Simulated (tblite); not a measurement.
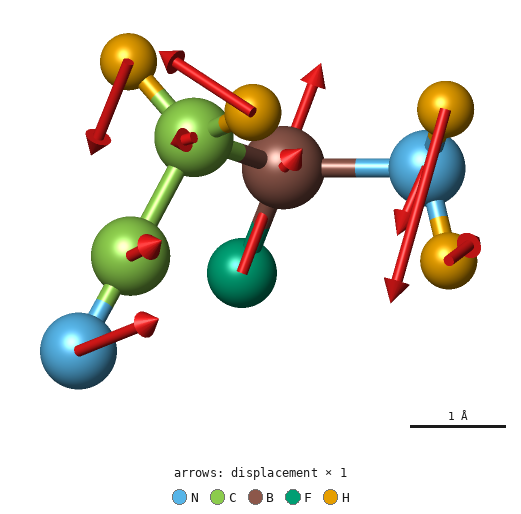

This is a relaxation of C₂H₄BFN₂. The starting structure is drawn; red arrows show the displacements, at their true length. The two geometries are superimposed by the best rigid fit.

The picture is a ball-and-stick view, seen at a tilt.

The calculation used GFN2-xTB geometry optimisation, gas phase in tblite 0.8.0. 

Q: What happened in the run?

A: After 117 geometry steps the energy has fallen by 1.759 eV. The atom that moves furthest after the best rigid fit is the F atom (2.37 Å). Largest moves by element: F 2.37 Å, H 2.13 Å, N 1.33 Å, C 0.58 Å, B 0.38 Å. Some distances before and after: B–N 1.540 → 1.380 Å, B–F 1.445 → 1.337 Å, H–N 1.047 → 1.005 Å, C–N 1.173 → 1.145 Å. Bond angles that change, for instance: B–N–H 105.8° → 122.7°, B–N–H 109.4° → 123.4°, C–B–N 115.0° → 123.7°. Cost: 0.69 s on 1 thread of Arm Neoverse N1, on a shared host.
